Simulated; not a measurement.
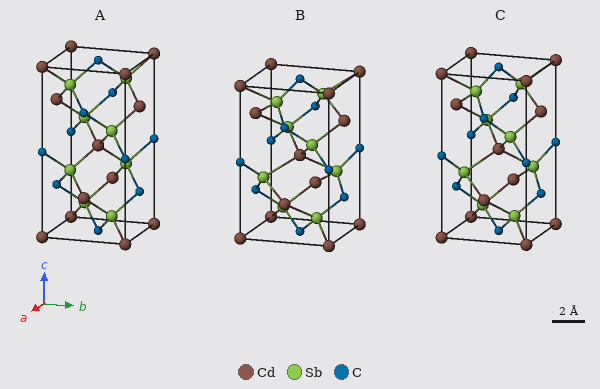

3 geometries from one relaxation of crystalline CdSb$_{2}$C (a generated structure, set up in I-42d), in shuffled order. The picture is a ball-and-stick view of the conventional cell (2 times the calculation's cell), seen slightly off an axis. Lengths and directions refer to the drawn axes.

Theory: DFT, PBEsol, plane waves, PAW. Settings: plane-wave cutoff 420 eV; k-point mesh 6 × 6 × 6; occupations fermi dirac; smearing width 0.03 eV; no spin polarisation; cell and atoms relaxed; force threshold 0.01 eV/Å; at most 120 steps.

**Put them in the order of the run, from the start to the converged end.**

A, C, B. They are steps 0, 2, 9, at +4.648 eV per cell of the calculation, +0.156 eV per cell of the calculation relative to the last. The largest moves relative to the cell, 0.46 Å, are those of Sb atoms. Cd and C stay in place. The drawn cell changes as follows: a = b 5.661 → 6.041 Å (+6.7 %), c 11.322 → 10.147 Å (−10.4 %); the volume changes by +2.1 %. Some distances before and after: Cd–Sb 2.451 → 2.786 Å, C–Sb 2.451 → 2.236 Å. Bond angles that change, for instance: Cd–Sb–Cd 109.5° → 90.1°, Sb–Cd–Sb 109.5° → 125.8°, C–Sb–C 109.5° → 123.8°. The space group stays I-42d (No. 122). The energy falls by 4.648 eV per cell of the calculation in 7 accepted moves (9 points after the start). The largest force component goes from 5.3 to 0.00029 eV/Å. The pressure goes from 9.42 to 0.01 GPa. At 2 points the geometry stayed and the basis and grid were re-selected for the new cell (energy shift of 10.5 meV per cell of the calculation at most each time).

Timing: the PBEsol relaxation behind this (8 atoms in its input) took 83 s of wall time on 4 threads of Arm Neoverse V1, with a peak memory of 0.72 GiB. Command: `dft run input.yaml --threads 4 --pin off --max-ram 4608MiB --backend cpu --events-out ev --progress --plain --runs-dir out`. The host was shared with other jobs. The program was a development build.
